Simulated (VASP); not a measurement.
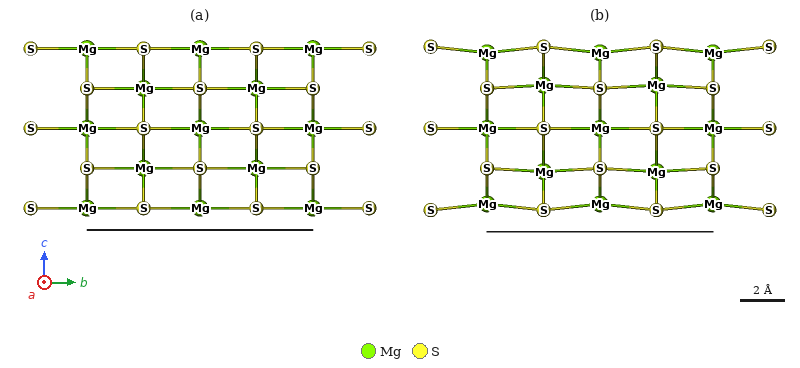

The structure of a slab of composition MgS before (left) and after (right) a relaxation, at one scale.

A ball-and-stick model of the 1 × 2 repeat of the cell, outlined in the plane, without the vacuum, seen along the a axis.

The run lets the atoms move in a fixed cell.

The calculation used Kohn-Sham DFT of a periodic cell, PBE, VASP PAW PBE potentials, recommended (VASP).

The input:
```
SYSTEM = MgS
PREC = Accurate
ENCUT = 230
EDIFF = 1E-7
ISMEAR = 0
SIGMA = 0.03
LREAL = .False.
LASPH = .True.
NELM = 120
ALGO = Normal
ISIF = 2
LWAVE = .False.
LCHARG = .False.
LDIPOL = .True.
IDIPOL = 3
DIPOL = 0.5 0.5 0.500
GGA = PE
IBRION = 2
NSW = 90
EDIFFG = -0.01
KPAR = 4
```

Command:
```bash
cat potpaw_PBE.64/Mg/POTCAR potpaw_PBE.64/S/POTCAR > POTCAR
mpirun -np 4 vasp_std > vasp.out
```

> Describe what moved and what it gained.

The largest moves, 0.19 Å, are those of Mg atoms. Largest moves by element: Mg 0.19 Å, S 0.09 Å. The lattice vectors keep their values. Among the contacts that change: Mg–S 2.593 → 2.456 Å, Mg–S 2.593 → 2.702 Å, Mg–S 2.593 → 2.547 Å, Mg–S 2.593 → 2.608 Å. Among the angles between lasting bonds that change: Mg–S–Mg 180.0° → 167.6°, S–Mg–S 180.0° → 167.6°, Mg–S–Mg 90.0° → 96.6°. After 6 geometry steps the energy has fallen by 0.315 eV per cell of the calculation. The largest force component goes from 1 to 0.0087 eV/Å.

Time and hardware: the PBE relaxation behind this (10 atoms in its input) needed 68 s of wall time on 4 MPI ranks of Intel Xeon 6975P-C (Granite Rapids). The host was shared with other jobs, which can slow a run.
